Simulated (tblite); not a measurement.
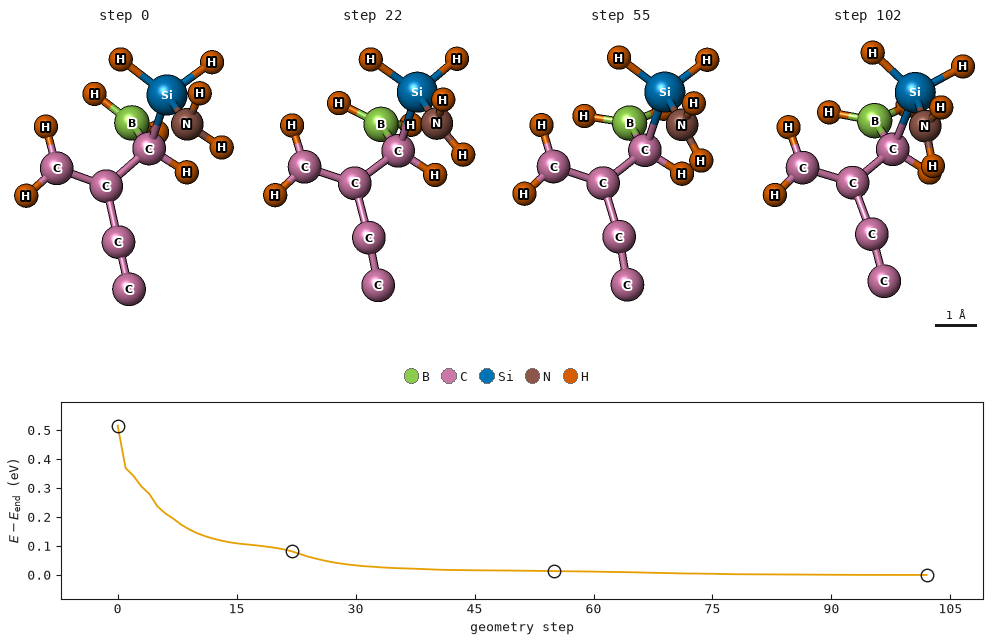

Frames of a relaxation of C$_{5}$H$_{9}$BNSi (multiplicity 2), marked on the history of the run. The picture is a ball-and-stick view, seen from a free direction.

Computed with GFN2-xTB geometry optimisation, gas phase in tblite 0.8.0. 

Question: What happens along the run?

Answer: The largest move after the best rigid fit is that of an H atom, 0.93 Å. By element the largest moves are H 0.93 Å, C 0.42 Å, N 0.26 Å, Si 0.18 Å, B 0.07 Å. Some distances before and after: C–Si 1.859 → 1.940 Å, N–Si 1.786 → 1.714 Å, B–C 1.596 → 1.543 Å, H–N 1.052 → 1.008 Å. Bond angles that change, for instance: Si–N–H 106.0° → 121.4°, C–C–C 179.2° → 165.1°, Si–N–H 107.7° → 121.2°. Among other motions, groups turn about B–C by about 40°. The energy falls by 0.516 eV in 102 geometry steps. From step 0 to 22: an H atom moves most (0.27 Å), energy −0.435 eV. From step 22 to 55: an H atom moves most (0.44 Å), energy −0.068 eV. From step 55 to 102: an H atom moves most (0.43 Å), energy −0.013 eV.

Run time: the GFN2-xTB geometry optimisation behind this (17 atoms in its input) took 0.64 s of wall time on one thread of Arm Neoverse V2, with a peak memory of 0.18 GiB. The host was shared with other jobs, which can slow a run.
